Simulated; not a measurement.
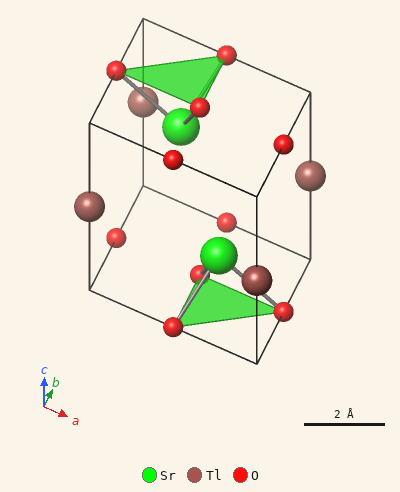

Fig. 1: The input geometry (polyhedral view of the cell of the calculation, seen at an oblique angle; polyhedra are completed across the faces of the cell). An atom can appear more than once, as a periodic image.

Run report: Sr2TlO3, geometry relaxation (part 1 of 3)

System: Sr2TlO3 (6 atoms in the cell).
Method: DFT PBE, scalar-relativistic, plane waves, PAW, no spin polarisation.

The structure was made by swapping elements on the sites of another compound; it need not be a known phase. It belongs to a series of runs on one base structure; here: CsAu3S2 type (P-3m1, No. 164).

## Input
```yaml
crystal:
  lattice:
    - [5.7772733622, 0.0, 0.0]
    - [-2.8886366811, 5.0032654962, 0.0]
    - [0.0, 0.0, 4.7397524618]
  atoms:
    - { symbol: Sr, position: [0.6666666667, 0.3333333333, 0.293] }
    - { symbol: Sr, position: [0.3333333333, 0.6666666667, 0.707] }
    - { symbol: Tl, position: [0.0, 0.0, 0.5] }
    - { symbol: O, position: [0.5, 0.0, 0.0] }
    - { symbol: O, position: [0.0, 0.5, 0.0] }
    - { symbol: O, position: [0.5, 0.5, 0.0] }
basis:
  ecutwfc: 420
kpoints:
  mp_grid: { grid: [3, 3, 4] }
hamiltonian:
  xc: pbe
scf:
  occupations: { method: gaussian, width: 0.1 }
  lower_state_search: "off"
output:
  forces: true
  stress: true
  eigenvalues: true
relax:
  adjacent_minimum: "off"
  f_tol: 0.04
  max_steps: 70
  cell: { stress_tol: 0.4 }
```

Hardware: 1 thread of Arm Neoverse V1, 24 GiB of memory available, shared host.

Launched with:
```bash
dft run input.yaml --threads 1 --pin off --max-ram 2560MiB --backend cpu --events-out ev --progress --plain --runs-dir out
```

## Log
```
Engine: dft, aarch64-unknown-linux-gnu
Pseudopotentials: kind: paw
Pseudopotential: Sr, paw, valence charge 10, recommended cutoff 420 eV (normal), Sr.paw
Pseudopotential: Tl, paw, valence charge 13, recommended cutoff 420 eV (normal), Tl.paw
Pseudopotential: O, paw, valence charge 6, recommended cutoff 420 eV (normal), O.paw
Functional definition: PBE
  parameter kappa = 0.804
  parameter beta = 0.06672455060314922
  exchange = pbe_x(kappa = kappa, mu = beta*pi^2/3)
  correlation = pbe_c(beta = beta)
Crystal: 6 atoms, lattice volume = 137.004 Å³
Basis set: ecut = 420 eV, 2691 PW (Γ), exchange–correlation on 80×80×64 points (8 copies of the dense FFT grid, shifted against one another)
Bands: 32, of which v1, the nominal top of the filled ones, is band 26 counted from 1 (25 counted from 0)
Symmetry: 12 space group operations
Space group: P-3m1 (ITA 164), of the structure as read, at distance tolerance 5.2e-5 Å
k-points: 10 of 36
Non-local potential: Sr, projectors of the file, l = 0: 3, l = 1: 2, l = 2: 2
Non-local potential: Tl, projectors of the file, l = 0: 2, l = 1: 2, l = 2: 2, l = 3: 1
Non-local potential: O, projectors of the file, l = 0: 2, l = 1: 2, l = 2: 1
PAW form: soft (Blöchl's): semilocal exchange-correlation on the pseudo side does not see the compensation charge
PAW one-centre angular grid: Sr, 110 points (default); XC on 64 Gauss nodes
PAW one-centre angular grid: Tl, 590 points (default); XC on 64 Gauss nodes
PAW one-centre angular grid: O, 110 points (default); XC on 64 Gauss nodes
Initial density: superposition of atomic densities (neutral atoms: chi_scale 0, normalization atom), corrected by the library's trained network
Initial wavefunctions: pseudopotential atomic-orbital guess
Functional: x = pbe(κ = 0.804, μ = 0.2195149727645171), c = pbe(β = 0.06672455060314922)
SCF iter   1: F=—  HF=-20232.631548 eV  |F-HF|=—  |Δ(HF+E_count)|=         —  Δρ=9.48e-3  dr2=8.57e-2  ethr=1.77e-3  ⟨swp⟩=9.6  Hψ=1964  notcnv=0
preconditioner: auto → LDOS  [metal: Δε(μ)=0.035 eV  Ē_g=12.339 eV  σ=0.100 eV  W_gap=0.20  n_scr=26 (ndim 8)  ℏωp=21.7 eV  f_vac=0.025  D(μ)=8.92/eV (n_scr^D=94)  β→1.0]
SCF iter   2: F=—  HF=-20232.624040 eV  |F-HF|=—  |Δ(HF+E_count)|=   7.51e-3  Δρ=6.45e-3  dr2=2.94e-2  ethr=1.68e-4  ⟨swp⟩=2.2  Hψ=650  notcnv=0  defer=14
SCF iter   3: F=—  HF=-20232.618624 eV  |F-HF|=—  |Δ(HF+E_count)|=   5.42e-3  Δρ=6.40e-4  dr2=5.81e-4  ethr=5.76e-5  ⟨swp⟩=2.7  Hψ=560  notcnv=0  defer=14
SCF iter   4: F=—  HF=-20232.618739 eV  |F-HF|=—  |Δ(HF+E_count)|=   1.15e-4  Δρ=1.31e-4  dr2=2.54e-5  ethr=1.14e-6  ⟨swp⟩=2.8  Hψ=609  notcnv=0  defer=14
SCF iter   5: F=—  HF=-20232.618756 eV  |F-HF|=—  |Δ(HF+E_count)|=   1.73e-5  Δρ=5.07e-5  dr2=2.62e-6  ethr=4.99e-8  ⟨swp⟩=2.1  Hψ=499  notcnv=0  defer=14
SCF iter   6: F=-20232.618756 eV  HF=-20232.618756 eV  |F-HF|=8.00e-8  |Δ(HF+E_count)|=   7.88e-8  Δρ=1.05e-5  dr2=9.47e-8  ethr=1.96e-10  ⟨swp⟩=9.3  Hψ=1823  notcnv=0
SCF 1 converged in 6 iterations: F = -20232.618756 eV  dr2 = 9.47e-8
  greatest PAW one-centre occupation: 0.988 electrons in one spin orbital (limit 2), on the Sr atom at site 1 (counted from 0), in its partial waves of l = 0
relax step   1: F+E_penalty+E_count = -20232.61875608 eV  Δ(F+E_penalty+E_count) = +0.000e0 eV  max|allowed force component| = 1.002e0 eV/Å  Δτ_max = 0.0000 Å  P = +5.632 GPa  Ω = 137.004 Å³  (6 SCF iters, dr2 threshold 1.00e-7 eV, accepted)
Crystal: 6 atoms, lattice volume = 142.683 Å³
Basis set: ecut = 420 eV, 2805 PW (Γ), exchange–correlation on 80×80×64 points (8 copies of the dense FFT grid, shifted against one another)
Initial density: handed on by an earlier stage of this run
Initial wavefunctions: those handed on with the density
iter 1 solved again at ethr=7.87e-5 eV; its pass at ethr=3.10e-3 eV (dr2=4.01e-2 eV) is discarded
SCF iter   1: F=—  HF=-20233.742068 eV  |F-HF|=—  |Δ(HF+E_count)|=         —  Δρ=6.55e-3  dr2=4.10e-2  ethr=7.87e-5  ⟨swp⟩=1.7  Hψ=2022  notcnv=0
preconditioner: auto → LDOS  [metal: Δε(μ)=0.038 eV  Ē_g=12.428 eV  σ=0.100 eV  W_gap=0.21  n_scr=26 (ndim 8)  ℏωp=21.3 eV  f_vac=0.023  D(μ)=8.90/eV (n_scr^D=82)  β→1.0]
SCF iter   2: F=—  HF=-20233.736127 eV  |F-HF|=—  |Δ(HF+E_count)|=   5.94e-3  Δρ=3.07e-3  dr2=8.16e-3  ethr=7.87e-5  ⟨swp⟩=2.1  Hψ=641  notcnv=0
SCF iter   3: F=—  HF=-20233.733677 eV  |F-HF|=—  |Δ(HF+E_count)|=   2.45e-3  Δρ=8.85e-4  dr2=6.46e-4  ethr=1.60e-5  ⟨swp⟩=2.0  Hψ=554  notcnv=0
SCF iter   4: F=—  HF=-20233.733553 eV  |F-HF|=—  |Δ(HF+E_count)|=   1.24e-4  Δρ=1.45e-4  dr2=2.24e-5  ethr=1.27e-6  ⟨swp⟩=2.0  Hψ=478  notcnv=0
SCF iter   5: F=—  HF=-20233.733522 eV  |F-HF|=—  |Δ(HF+E_count)|=   3.08e-5  Δρ=5.32e-5  dr2=4.27e-6  ethr=4.39e-8  ⟨swp⟩=2.2  Hψ=552  notcnv=0
SCF iter   6: F=-20233.733522 eV  HF=-20233.733522 eV  |F-HF|=9.58e-8  |Δ(HF+E_count)|=   3.37e-8  Δρ=1.44e-5  dr2=1.97e-7  ethr=1.18e-9  ⟨swp⟩=4.9  Hψ=1671  notcnv=0
SCF 2 converged in 6 iterations: F = -20233.733522 eV  dr2 = 1.97e-7
relax step   2: F+E_penalty+E_count = -20233.73352203 eV  Δ(F+E_penalty+E_count) = -1.115e0 eV  max|allowed force component| = 7.690e-1 eV/Å  Δτ_max = 0.0500 Å  P = +2.270 GPa  Ω = 142.683 Å³  energy of the carried Pulay correction = -9.185e-3 eV  (6 SCF iters, dr2 threshold 6.00e-7 eV, accepted)
Crystal: 6 atoms, lattice volume = 142.110 Å³
Basis set: ecut = 420 eV, 2769 PW (Γ), exchange–correlation on 80×80×64 points (8 copies of the dense FFT grid, shifted against one another)
iter 1 solved again at ethr=9.52e-5 eV; its pass at ethr=3.10e-3 eV (dr2=4.86e-2 eV) is discarded
SCF iter   1: F=—  HF=-20234.511168 eV  |F-HF|=—  |Δ(HF+E_count)|=         —  Δρ=6.58e-3  dr2=5.14e-2  ethr=9.52e-5  ⟨swp⟩=1.7  Hψ=2006  notcnv=0
preconditioner: auto → LDOS  [metal: Δε(μ)=0.037 eV  Ē_g=12.536 eV  σ=0.100 eV  W_gap=0.20  n_scr=26 (ndim 8)  ℏωp=21.4 eV  f_vac=0.011  D(μ)=8.38/eV (n_scr^D=82)  β→1.0]
SCF iter   2: F=—  HF=-20234.503269 eV  |F-HF|=—  |Δ(HF+E_count)|=   7.90e-3  Δρ=3.16e-3  dr2=1.07e-2  ethr=9.52e-5  ⟨swp⟩=2.0  Hψ=636  notcnv=0
SCF iter   3: F=—  HF=-20234.501623 eV  |F-HF|=—  |Δ(HF+E_count)|=   1.65e-3  Δρ=8.56e-4  dr2=9.61e-4  ethr=2.09e-5  ⟨swp⟩=2.2  Hψ=615  notcnv=0
SCF iter   4: F=—  HF=-20234.501496 eV  |F-HF|=—  |Δ(HF+E_count)|=   1.26e-4  Δρ=1.98e-4  dr2=5.67e-5  ethr=1.88e-6  ⟨swp⟩=2.5  Hψ=499  notcnv=0
SCF iter   5: F=—  HF=-20234.501453 eV  |F-HF|=—  |Δ(HF+E_count)|=   4.37e-5  Δρ=7.61e-5  dr2=7.99e-6  ethr=1.11e-7  ⟨swp⟩=2.3  Hψ=499  notcnv=0
SCF iter   6: F=-20234.501453 eV  HF=-20234.501453 eV  |F-HF|=8.96e-8  |Δ(HF+E_count)|=   3.36e-7  Δρ=1.77e-5  dr2=3.66e-7  ethr=1.18e-9  ⟨swp⟩=8.7  Hψ=1668  notcnv=0
SCF 3 converged in 6 iterations: F = -20234.501453 eV  dr2 = 3.66e-7
  greatest PAW one-centre occupation: 0.987 electrons in one spin orbital (limit 2), on the Sr atom at site 1 (counted from 0), in its partial waves of l = 0
relax step   3: F+E_penalty+E_count = -20234.50145284 eV  Δ(F+E_penalty+E_count) = -7.679e-1 eV  max|allowed force component| = 8.201e-1 eV/Å  Δτ_max = 0.0737 Å  P = +0.683 GPa  Ω = 142.110 Å³  energy of the carried Pulay correction = -8.275e-3 eV  (6 SCF iters, dr2 threshold 6.00e-7 eV, accepted)
Crystal: 6 atoms, lattice volume = 138.778 Å³
Basis set: ecut = 420 eV, 2725 PW (Γ), exchange–correlation on 80×80×64 points (8 copies of the dense FFT grid, shifted against one another)
iter 1 solved again at ethr=1.58e-4 eV; its pass at ethr=3.10e-3 eV (dr2=8.04e-2 eV) is discarded
SCF iter   1: F=—  HF=-20235.217745 eV  |F-HF|=—  |Δ(HF+E_count)|=         —  Δρ=7.83e-3  dr2=8.59e-2  ethr=1.58e-4  ⟨swp⟩=1.7  Hψ=2007  notcnv=0
preconditioner: auto → Kerker (q_TF=auto, 2.309 Å⁻¹)  [metal: Δε(μ)=0.017 eV  Ē_g=12.712 eV  σ=0.100 eV  W_gap=0.09  n_scr=32 (ndim 8)  ℏωp=21.6 eV  f_vac=0.000  D(μ)=8.16/eV (n_scr^D=70)]
SCF iter   2: F=—  HF=-20235.204146 eV  |F-HF|=—  |Δ(HF+E_count)|=   1.36e-2  Δρ=3.60e-3  dr2=2.17e-2  ethr=1.58e-4  ⟨swp⟩=1.8  Hψ=369  notcnv=0
SCF iter   3: F=—  HF=-20235.199055 eV  |F-HF|=—  |Δ(HF+E_count)|=   5.09e-3  Δρ=1.04e-3  dr2=2.58e-3  ethr=4.26e-5  ⟨swp⟩=2.5  Hψ=518  notcnv=0
SCF iter   4: F=—  HF=-20235.198767 eV  |F-HF|=—  |Δ(HF+E_count)|=   2.88e-4  Δρ=3.56e-4  dr2=2.39e-4  ethr=5.06e-6  ⟨swp⟩=2.4  Hψ=532  notcnv=0
SCF iter   5: F=—  HF=-20235.198791 eV  |F-HF|=—  |Δ(HF+E_count)|=   2.32e-5  Δρ=8.67e-5  dr2=2.82e-5  ethr=4.69e-7  ⟨swp⟩=2.3  Hψ=549  notcnv=0
SCF iter   6: F=—  HF=-20235.198797 eV  |F-HF|=—  |Δ(HF+E_count)|=   6.36e-6  Δρ=3.46e-5  dr2=6.63e-6  ethr=5.54e-8  ⟨swp⟩=2.3  Hψ=459  notcnv=0
SCF iter   7: F=—  HF=-20235.198796 eV  |F-HF|=—  |Δ(HF+E_count)|=   1.26e-6  Δρ=1.87e-5  dr2=8.35e-7  ethr=1.30e-8  ⟨swp⟩=2.4  Hψ=442  notcnv=0
SCF iter   8: F=-20235.198796 eV  HF=-20235.198796 eV  |F-HF|=4.24e-8  |Δ(HF+E_count)|=   4.27e-8  Δρ=9.64e-6  dr2=1.01e-7  ethr=1.18e-9  ⟨swp⟩=7.3  Hψ=1429  notcnv=0
SCF 4 converged in 8 iterations: F = -20235.198796 eV  dr2 = 1.01e-7
relax step   4: F+E_penalty+E_count = -20235.19879570 eV  Δ(F+E_penalty+E_count) = -6.973e-1 eV  max|allowed force component| = 9.694e-1 eV/Å  Δτ_max = 0.0970 Å  P = -0.317 GPa  Ω = 138.778 Å³  energy of the carried Pulay correction = -2.910e-3 eV  (8 SCF iters, dr2 threshold 6.00e-7 eV, accepted)
Crystal: 6 atoms, lattice volume = 133.746 Å³
Basis set: ecut = 420 eV, 2653 PW (Γ), exchange–correlation on 80×80×64 points (8 copies of the dense FFT grid, shifted against one another)
iter 1 solved again at ethr=2.08e-4 eV; its pass at ethr=3.10e-3 eV (dr2=1.06e-1 eV) is discarded
SCF iter   1: F=—  HF=-20235.898089 eV  |F-HF|=—  |Δ(HF+E_count)|=         —  Δρ=9.14e-3  dr2=1.13e-1  ethr=2.08e-4  ⟨swp⟩=1.4  Hψ=2000  notcnv=0
preconditioner: auto → Kerker (q_TF=auto, 2.323 Å⁻¹)  [metal: Δε(μ)=0.014 eV  Ē_g=12.919 eV  σ=0.100 eV  W_gap=0.08  n_scr=32 (ndim 8)  ℏωp=22.0 eV  f_vac=0.000  D(μ)=8.07/eV (n_scr^D=70)]
SCF iter   2: F=—  HF=-20235.877841 eV  |F-HF|=—  |Δ(HF+E_count)|=   2.02e-2  Δρ=4.25e-3  dr2=2.94e-2  ethr=2.08e-4  ⟨swp⟩=2.2  Hψ=434  notcnv=0
SCF iter   3: F=—  HF=-20235.870123 eV  |F-HF|=—  |Δ(HF+E_count)|=   7.72e-3  Δρ=1.13e-3  dr2=2.95e-3  ethr=5.76e-5  ⟨swp⟩=2.2  Hψ=454  notcnv=0
SCF iter   4: F=—  HF=-20235.869833 eV  |F-HF|=—  |Δ(HF+E_count)|=   2.91e-4  Δρ=4.13e-4  dr2=3.25e-4  ethr=5.78e-6  ⟨swp⟩=2.5  Hψ=544  notcnv=0
SCF iter   5: F=—  HF=-20235.869813 eV  |F-HF|=—  |Δ(HF+E_count)|=   2.00e-5  Δρ=1.05e-4  dr2=4.71e-5  ethr=6.38e-7  ⟨swp⟩=2.8  Hψ=567  notcnv=0
SCF iter   6: F=—  HF=-20235.869816 eV  |F-HF|=—  |Δ(HF+E_count)|=   3.12e-6  Δρ=6.43e-5  dr2=1.07e-5  ethr=9.23e-8  ⟨swp⟩=2.6  Hψ=498  notcnv=0
SCF iter   7: F=—  HF=-20235.869814 eV  |F-HF|=—  |Δ(HF+E_count)|=   2.03e-6  Δρ=3.69e-5  dr2=2.18e-6  ethr=2.09e-8  ⟨swp⟩=1.9  Hψ=336  notcnv=0
SCF iter   8: F=-20235.869813 eV  HF=-20235.869813 eV  |F-HF|=4.65e-8  |Δ(HF+E_count)|=   3.38e-7  Δρ=8.31e-6  dr2=1.55e-7  ethr=1.18e-9  ⟨swp⟩=7.9  Hψ=1624  notcnv=0
SCF 5 converged in 8 iterations: F = -20235.869813 eV  dr2 = 1.55e-7
relax step   5: F+E_penalty+E_count = -20235.86981332 eV  Δ(F+E_penalty+E_count) = -6.710e-1 eV  max|allowed force component| = 1.115e0 eV/Å  Δτ_max = 0.1265 Å  P = -0.891 GPa  Ω = 133.746 Å³  energy of the carried Pulay correction = +5.442e-3 eV  (8 SCF iters, dr2 threshold 6.00e-7 eV, accepted)
Crystal: 6 atoms, lattice volume = 127.250 Å³
Basis set: ecut = 420 eV, 2471 PW (Γ), exchange–correlation on 80×80×64 points (8 copies of the dense FFT grid, shifted against one another)
iter 1 solved again at ethr=2.95e-4 eV; its pass at ethr=3.10e-3 eV (dr2=1.50e-1 eV) is discarded
SCF iter   1: F=—  HF=-20236.584355 eV  |F-HF|=—  |Δ(HF+E_count)|=         —  Δρ=1.18e-2  dr2=1.60e-1  ethr=2.95e-4  ⟨swp⟩=1.1  Hψ=2030  notcnv=0
preconditioner: auto → Kerker (q_TF=auto, 2.343 Å⁻¹)  [metal: Δε(μ)=0.043 eV  Ē_g=13.123 eV  σ=0.100 eV  W_gap=0.23  n_scr=32 (ndim 8)  ℏωp=22.6 eV  f_vac=0.000  D(μ)=8.06/eV (n_scr^D=68)]
SCF iter   2: F=—  HF=-20236.551473 eV  |F-HF|=—  |Δ(HF+E_count)|=   3.29e-2  Δρ=5.56e-3  dr2=4.28e-2  ethr=2.95e-4  ⟨swp⟩=2.0  Hψ=416  notcnv=0
SCF iter   3: F=—  HF=-20236.538361 eV  |F-HF|=—  |Δ(HF+E_count)|=   1.31e-2  Δρ=1.45e-3  dr2=4.02e-3  ethr=8.40e-5  ⟨swp⟩=2.0  Hψ=411  notcnv=0
SCF iter   4: F=—  HF=-20236.538001 eV  |F-HF|=—  |Δ(HF+E_count)|=   3.60e-4  Δρ=5.60e-4  dr2=5.11e-4  ethr=7.89e-6  ⟨swp⟩=2.5  Hψ=574  notcnv=0
SCF iter   5: F=—  HF=-20236.537988 eV  |F-HF|=—  |Δ(HF+E_count)|=   1.31e-5  Δρ=1.34e-4  dr2=6.79e-5  ethr=1.00e-6  ⟨swp⟩=2.3  Hψ=566  notcnv=0
SCF iter   6: F=—  HF=-20236.537991 eV  |F-HF|=—  |Δ(HF+E_count)|=   3.07e-6  Δρ=5.13e-5  dr2=1.41e-5  ethr=1.33e-7  ⟨swp⟩=2.9  Hψ=566  notcnv=0
SCF iter   7: F=—  HF=-20236.537988 eV  |F-HF|=—  |Δ(HF+E_count)|=   3.22e-6  Δρ=1.96e-5  dr2=1.28e-6  ethr=2.77e-8  ⟨swp⟩=2.1  Hψ=390  notcnv=0
SCF iter   8: F=-20236.537988 eV  HF=-20236.537987 eV  |F-HF|=2.67e-8  |Δ(HF+E_count)|=   1.08e-7  Δρ=1.04e-5  dr2=1.19e-7  ethr=1.18e-9  ⟨swp⟩=8.0  Hψ=1500  notcnv=0
SCF 6 converged in 8 iterations: F = -20236.537988 eV  dr2 = 1.19e-7
relax step   6: F+E_penalty+E_count = -20236.53798752 eV  Δ(F+E_penalty+E_count) = -6.682e-1 eV  max|allowed force component| = 1.091e0 eV/Å  Δτ_max = 0.1862 Å  P = -0.972 GPa  Ω = 127.250 Å³  energy of the carried Pulay correction = +1.670e-2 eV  (8 SCF iters, dr2 threshold 6.00e-7 eV, accepted)
Crystal: 6 atoms, lattice volume = 122.400 Å³
Basis set: ecut = 420 eV, 2399 PW (Γ), exchange–correlation on 80×80×64 points (8 copies of the dense FFT grid, shifted against one another)
iter 1 solved again at ethr=1.94e-4 eV; its pass at ethr=3.10e-3 eV (dr2=9.87e-2 eV) is discarded
```

The PBE cell relaxation behind this (6 atoms in its input) took 42 s of wall time on one thread of Arm Neoverse V1. The machine was shared, and the program was a development build.
